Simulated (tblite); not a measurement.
**Geometry relaxation, with input and output: Si4H10SO3 (part 1 of 3)**

- system: Si4H10SO3, SMILES [SiH3]O[Si](S)(O[SiH3])O[SiH3]
- method: GFN2-xTB geometry optimisation, gas phase (tblite 0.8.0)

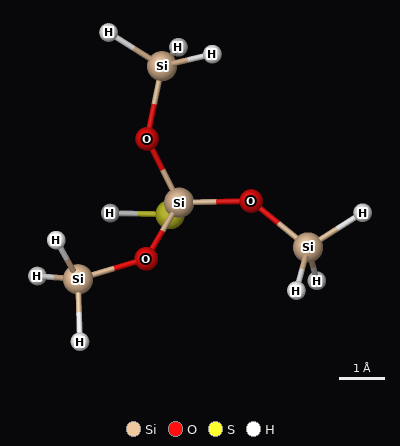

The structure as given in the input (ball-and-stick view, seen at a tilt). Bond lengths as drawn: H–S 1.34 Å, H–Si 1.47 to 1.49 Å, O–Si 1.64 to 1.66 Å and S–Si 2.14 Å.

**Input**
```
{"job": {"kind": "relax", "xc": "GFN2-xTB", "basis": "xTB"}, "charge": 0, "multiplicity": 1}
Si    -1.149259    -2.777512     0.086980
O     -0.111439    -1.512740    -0.174301
Si    -0.134714     0.117938    -0.291591
O     -1.235663     0.770399     0.750691
Si    -1.657461     2.235412     1.359053
O      1.349860     0.758357    -0.038388
Si     2.921511     0.391451    -0.365556
S     -0.745830     0.590379    -2.291007
H     -2.210506    -2.764306    -0.936532
H     -1.749589    -2.641710     1.436424
H     -0.398009    -4.055344     0.021852
H     -2.843877     2.073682     2.213196
H     -0.526551     2.783470     2.163607
H     -1.988023     3.176657     0.253172
H      3.093702     0.093540    -1.801805
H      3.336966    -0.767024     0.457120
H      3.770074     1.548746     0.000933
H      0.260058    -0.048895    -2.893949
```

The first line tells a small driver script what to run in tblite; the rest is the geometry in Å.

Command:
```bash
OMP_NUM_THREADS=1 python <driver script> task.json out
```

**Log**
```
step      E/eV     max force
  0    -756.90315    1.089
  1    -756.95485    0.530
  2    -757.00970    0.773
  3    -757.04514    0.644
  4    -757.08251    0.400
  5    -757.10535    0.323
  6    -757.13719    0.486
  7    -757.16086    0.420
  8    -757.17216    0.210
  9    -757.17760    0.141
 10    -757.18158    0.149
 11    -757.18577    0.199
 12    -757.19072    0.201
 13    -757.19467    0.147
 14    -757.19684    0.095
 15    -757.19774    0.073
 16    -757.19821    0.065
 17    -757.19869    0.076
 18    -757.19932    0.068
 19    -757.19993    0.060
 20    -757.20031    0.038
 21    -757.20048    0.033
 22    -757.20062    0.032
 23    -757.20086    0.053
 24    -757.20127    0.071
 25    -757.20183    0.064
 26    -757.20239    0.053
 27    -757.20289    0.056
 28    -757.20344    0.060
 29    -757.20413    0.080
 30    -757.20492    0.082
 31    -757.20564    0.053
 32    -757.20610    0.039
 33    -757.20633    0.026
 34    -757.20645    0.027
 35    -757.20654    0.023
 36    -757.20665    0.029
 37    -757.20680    0.034
 38    -757.20697    0.036
 39    -757.20709    0.022
 40    -757.20716    0.014
 41    -757.20719    0.014
 42    -757.20724    0.018
 43    -757.20730    0.018
 44    -757.20737    0.017
 45    -757.20742    0.018
 46    -757.20746    0.015
 47    -757.20748    0.015
 48    -757.20752    0.014
 49    -757.20758    0.019
 50    -757.20766    0.020
 51    -757.20772    0.017
 52    -757.20777    0.014
 53    -757.20782    0.017
 54    -757.20789    0.021
 55    -757.20801    0.023
 56    -757.20815    0.025
 57    -757.20825    0.024
 58    -757.20831    0.024
 59    -757.20837    0.025
 60    -757.20845    0.027
 61    -757.20860    0.029
 62    -757.20881    0.032
 63    -757.20907    0.034
 64    -757.20931    0.031
 65    -757.20949    0.028
 66    -757.20958    0.027
 67    -757.20970    0.027
 68    -757.20989    0.035
 69    -757.21014    0.044
 70    -757.21033    0.033
 71    -757.21042    0.021
 72    -757.21048    0.014
 73    -757.21052    0.016
 74    -757.21056    0.016
 75    -757.21062    0.015
 76    -757.21066    0.014
 77    -757.21069    0.014
 78    -757.21071    0.017
 79    -757.21074    0.017
 80    -757.21077    0.013
 81    -757.21079    0.014
 82    -757.21081    0.013
 83    -757.21083    0.018
 84    -757.21087    0.021
 85    -757.21092    0.020
 86    -757.21097    0.023
 87    -757.21101    0.021
 88    -757.21105    0.015
 89    -757.21110    0.021
 90    -757.21118    0.026
 91    -757.21132    0.039
 92    -757.21152    0.043
 93    -757.21174    0.036
 94    -757.21182    0.045
 95    -757.21197    0.036
 96    -757.21208    0.027
 97    -757.21222    0.020
 98    -757.21238    0.030
 99    -757.21254    0.030
100    -757.21268    0.024
101    -757.21278    0.022
102    -757.21288    0.022
103    -757.21303    0.032
104    -757.21327    0.043
105    -757.21331    0.072
106    -757.21351    0.034
107    -757.21362    0.018
108    -757.21367    0.013
109    -757.21372    0.015
110    -757.21378    0.018
111    -757.21384    0.016
112    -757.21389    0.015
113    -757.21394    0.014
114    -757.21403    0.021
115    -757.21419    0.032
116    -757.21446    0.037
117    -757.21474    0.038
118    -757.21486    0.051
119    -757.20885    0.371
120    -757.21524    0.034
121    -757.21540    0.033
122    -757.21501    0.204
123    -757.21621    0.040
124    -757.21668    0.039
125    -757.21234    0.350
126    -757.21736    0.038
127    -757.21780    0.034
128    -757.21489    0.276
129    -757.21873    0.038
130    -757.21923    0.036
131    -757.21722    0.255
132    -757.22011    0.037
133    -757.22054    0.032
134    -757.22054    0.127
135    -757.22149    0.040
136    -757.22177    0.028
137    -757.22233    0.043
138    -757.22255    0.035
139    -757.22274    0.039
140    -757.22311    0.037
141    -757.22341    0.030
142    -757.22355    0.028
143    -757.22367    0.021
144    -757.22379    0.021
145    -757.22393    0.024
146    -757.22413    0.023
147    -757.22431    0.024
148    -757.22442    0.022
149    -757.22450    0.026
150    -757.22459    0.031
151    -757.22470    0.029
152    -757.22483    0.025
153    -757.22496    0.021
154    -757.22509    0.020
155    -757.22520    0.021
156    -757.22530    0.020
157    -757.22538    0.019
158    -757.22545    0.024
159    -757.22553    0.022
160    -757.22564    0.023
161    -757.22575    0.027
162    -757.22586    0.027
163    -757.22596    0.024
164    -757.22610    0.029
165    -757.22631    0.040
166    -757.22658    0.042
167    -757.22689    0.042
168    -757.22724    0.041
169    -757.22751    0.054
170    -757.22787    0.064
171    -757.22817    0.046
172    -757.22875    0.044
173    -757.22905    0.041
174    -757.22977    0.056
175    -757.23027    0.046
176    -757.23065    0.039
177    -757.23092    0.046
178    -757.23118    0.053
179    -757.23169    0.039
180    -757.23196    0.028
181    -757.23220    0.029
182    -757.23232    0.025
183    -757.23243    0.016
184    -757.23253    0.022
185    -757.23261    0.022
186    -757.23268    0.025
187    -757.23275    0.017
188    -757.23282    0.021
189    -757.23290    0.027
190    -757.23297    0.030
191    -757.23303    0.023
192    -757.23309    0.019
193    -757.23314    0.018
194    -757.23322    0.032
195    -757.23335    0.048
196    -757.23359    0.057
197    -757.23393    0.051
198    -757.23436    0.050
199    -757.23481    0.050
200    -757.23514    0.110
201    -757.23514    0.110
202    -757.24417    0.158
203    -757.25007    0.257
204    -757.25273    0.253
205    -757.25769    0.131
206    -757.25916    0.181
207    -757.26161    0.195
208    -757.26169    0.129
209    -757.26234    0.157
210    -757.25709    0.480
211    -757.25935    0.329
212    -757.26374    0.137
213    -757.26063    0.325
214    -757.26564    0.076
215    -757.26579    0.095
216    -757.26652    0.039
217    -757.26676    0.070
218    -757.26754    0.049
219    -757.26746    0.160
220    -757.26639    0.202
221    -757.26693    0.126
222    -757.26530    0.220
223    -757.26849    0.080
224    -757.26881    0.100
225    -757.26939    0.027
226    -757.26960    0.032
227    -757.26999    0.054
228    -757.26992    0.148
229    -757.27044    0.071
230    -757.27069    0.041
231    -757.27100    0.041
232    -757.27112    0.086
233    -757.27146    0.043
234    -757.27186    0.039
235    -757.27200    0.087
236    -757.27221    0.062
237    -757.27156    0.138
238    -757.27282    0.034
239    -757.27292    0.047
240    -757.27306    0.072
241    -757.27320    0.041
242    -757.27299    0.099
243    -757.27343    0.071
244    -757.27353    0.048
245    -757.27380    0.048
246    -757.27385    0.053
247    -757.27405    0.029
248    -757.27418    0.032
249    -757.27438    0.043
250    -757.27457    0.062
251    -757.27451    0.064
252    -757.27485    0.056
253    -757.27492    0.069
254    -757.27520    0.022
255    -757.27529    0.049
256    -757.27544    0.034
257    -757.27562    0.025
258    -757.27574    0.030
259    -757.27593    0.042
260    -757.27574    0.087
261    -757.27579    0.080
262    -757.27564    0.130
263    -757.27647    0.022
264    -757.27647    0.054
265    -757.27673    0.023
266    -757.27684    0.023
267    -757.27699    0.034
268    -757.27733    0.034
269    -757.27757    0.049
270    -757.27672    0.146
271    -757.27781    0.092
272    -757.27783    0.065
273    -757.27864    0.037
274    -757.27800    0.130
275    -757.27928    0.040
276    -757.27974    0.049
277    -757.28032    0.125
278    -757.28093    0.111
279    -757.28102    0.097
280    -757.28340    0.085
281    -757.28406    0.101
282    -757.28406    0.101
283    -757.28823    0.056
284    -757.29018    0.124
285    -757.29325    0.142
286    -757.29436    0.167
287    -757.29523    0.166
288    -757.28474    0.440
289    -757.29175    0.327
290    -757.28891    0.303
291    -757.29236    0.180
292    -757.29290    0.264
293    -757.29526    0.237
294    -757.29647    0.054
295    -757.29673    0.070
296    -757.29698    0.041
297    -757.29710    0.025
298    -757.29722    0.020
299    -757.29750    0.048
300    -757.29785    0.057
301    -757.29827    0.035
302    -757.29853    0.062
303    -757.29875    0.031
304    -757.29827    0.151
305    -757.29919    0.063
306    -757.29937    0.083
307    -757.29994    0.034
308    -757.30011    0.080
309    -757.30059    0.066
310    -757.30120    0.069
311    -757.30087    0.121
312    -757.30169    0.082
313    -757.30215    0.050
314    -757.30283    0.055
315    -757.30252    0.091
316    -757.30340    0.036
317    -757.30365    0.037
318    -757.30363    0.085
319    -757.30414    0.055
320    -757.30423    0.036
321    -757.30436    0.025
322    -757.30442    0.034
323    -757.30450    0.015
324    -757.30455    0.025
325    -757.30459    0.023
326    -757.30465    0.011
327    -757.30469    0.013
328    -757.30471    0.011
329    -757.30472    0.005
```

**Trajectory as extended XYZ (Å, eV, eV/Å), 27 frames, from step=0 to step=329**
```
18
Properties=species:S:1:pos:R:3:forces:R:3 step=0 energy=-756.90315
Si   -1.1493   -2.7775    0.0870   -0.1510  -0.0450   0.2500
O    -0.1114   -1.5127   -0.1743   -0.3310   0.2830   0.2150
Si   -0.1347    0.1179   -0.2916   -0.3000   0.1090   0.5390
O    -1.2357    0.7704    0.7507    0.8480  -0.2340  -0.6410
Si   -1.6575    2.2354    1.3591    0.1700   0.6220   0.0260
O     1.3499    0.7584   -0.0384   -0.2230  -0.5700  -0.1680
Si    2.9215    0.3915   -0.3656    0.3340  -0.0620   0.1940
S    -0.7458    0.5904   -2.2910    0.1650  -0.0670   0.1000
H    -2.2105   -2.7643   -0.9365    0.2280   0.1000   0.0970
H    -1.7496   -2.6417    1.4364    0.2000   0.0810  -0.3300
H    -0.3980   -4.0553    0.0219    0.0910   0.5670  -0.0830
H    -2.8439    2.0737    2.2132    0.2010  -0.3270  -0.1900
H    -0.5266    2.7835    2.1636   -0.3060  -0.2730  -0.3090
H    -1.9880    3.1767    0.2532    0.1660  -0.3810   0.2440
H     3.0937    0.0935   -1.8018   -0.1740   0.0320   0.2030
H     3.3370   -0.7670    0.4571   -0.2380   0.1990  -0.1980
H     3.7701    1.5487    0.0009   -0.5240  -0.1290  -0.0460
H     0.2601   -0.0489   -2.8939   -0.1550   0.0940   0.0960
18
Properties=species:S:1:pos:R:3:forces:R:3 step=13 energy=-757.19467
Si   -1.1929   -2.7496    0.1271    0.0580   0.0560  -0.0280
O    -0.1924   -1.4787   -0.0882   -0.0050   0.0840  -0.0060
Si   -0.1434    0.1154   -0.2928   -0.0230   0.0200  -0.0770
O    -1.1441    0.8311    0.7334    0.0810  -0.0370  -0.0660
Si   -1.6122    2.2708    1.3425   -0.0130  -0.0920  -0.0070
O     1.3625    0.6247   -0.0461   -0.0740  -0.0560  -0.0310
Si    2.9350    0.3354   -0.3566   -0.0860   0.0370   0.0120
S    -0.7518    0.6098   -2.2819    0.0450  -0.0260   0.1370
H    -2.1944   -2.7224   -0.9357   -0.0560  -0.0090   0.0070
H    -1.7781   -2.6222    1.4566   -0.0420  -0.0290   0.0180
H    -0.2633   -3.8636   -0.0206    0.0330  -0.0260   0.0210
H    -2.7719    1.8724    2.1292   -0.0430  -0.0130   0.0420
H    -0.5072    2.7803    2.1459    0.0310   0.0600   0.0160
H    -1.9519    3.1461    0.2275    0.0100   0.0660  -0.0290
H     3.0695    0.0775   -1.7924    0.0320  -0.0430   0.0020
H     3.3315   -0.8127    0.4510    0.0400  -0.0250  -0.0200
H     3.5502    1.5963    0.0337    0.0220   0.0310   0.0320
H     0.2361   -0.0379   -2.8826   -0.0120   0.0030  -0.0230
18
Properties=species:S:1:pos:R:3:forces:R:3 step=26 energy=-757.20239
Si   -1.1947   -2.7586    0.1284   -0.0090   0.0230   0.0150
O    -0.2217   -1.4713   -0.0984    0.0130  -0.0020   0.0190
Si   -0.1458    0.1184   -0.3091    0.0040  -0.0090  -0.0300
O    -1.1283    0.8498    0.7199    0.0290  -0.0160   0.0040
Si   -1.6182    2.2723    1.3460    0.0250   0.0150  -0.0110
O     1.3680    0.5993   -0.0735   -0.0020  -0.0150   0.0210
Si    2.9491    0.3376   -0.3523   -0.0120  -0.0170   0.0090
S    -0.7562    0.6231   -2.2841   -0.0110   0.0150  -0.0420
H    -2.2166   -2.7388   -0.9176    0.0030  -0.0380  -0.0020
H    -1.7970   -2.6501    1.4557    0.0140  -0.0090  -0.0090
H    -0.2387   -3.8557   -0.0023   -0.0210   0.0110  -0.0030
H    -2.7686    1.8528    2.1364   -0.0300  -0.0080   0.0150
H    -0.5209    2.8089    2.1468    0.0140   0.0080   0.0180
H    -1.9509    3.1671    0.2416   -0.0240   0.0180  -0.0100
H     3.1062    0.0598   -1.7841    0.0350   0.0230   0.0240
H     3.3643   -0.8184    0.4420   -0.0020   0.0440  -0.0130
H     3.5384    1.6072    0.0648   -0.0090  -0.0490  -0.0180
H     0.2129   -0.0308   -2.9103   -0.0160   0.0060   0.0130
18
Properties=species:S:1:pos:R:3:forces:R:3 step=39 energy=-757.20709
Si   -1.2088   -2.7733    0.1373    0.0030  -0.0090  -0.0130
O    -0.2773   -1.4619   -0.1143   -0.0090   0.0020  -0.0050
Si   -0.1525    0.1229   -0.3384    0.0110  -0.0020   0.0030
O    -1.0871    0.8929    0.7071    0.0060  -0.0030   0.0050
Si   -1.6181    2.2911    1.3537   -0.0120  -0.0190  -0.0030
O     1.3810    0.5436   -0.1168    0.0050   0.0010  -0.0040
Si    2.9752    0.3274   -0.3456   -0.0030   0.0100  -0.0090
S    -0.7756    0.6553   -2.3035   -0.0060   0.0030   0.0060
H    -2.2343   -2.8130   -0.9048   -0.0020   0.0010   0.0020
H    -1.8017   -2.6728    1.4683    0.0060   0.0120   0.0010
H    -0.2319   -3.8523    0.0099   -0.0010   0.0100   0.0050
H    -2.7647    1.8366    2.1365    0.0210   0.0050  -0.0030
H    -0.5326    2.8412    2.1634   -0.0040  -0.0020   0.0010
H    -1.9858    3.1936    0.2654    0.0000   0.0050  -0.0040
H     3.1973    0.0764   -1.7723    0.0020  -0.0030   0.0020
H     3.3991   -0.8162    0.4578   -0.0100  -0.0010   0.0050
H     3.5337    1.6023    0.0921   -0.0080  -0.0040   0.0080
H     0.1656   -0.0214   -2.9459   -0.0010  -0.0050   0.0040
```

Cost: the GFN2-xTB geometry optimisation behind this (18 atoms in its input) took 18 s of wall time on one thread of Intel Xeon Platinum 8375C. The host was shared with other jobs, which can slow a run.
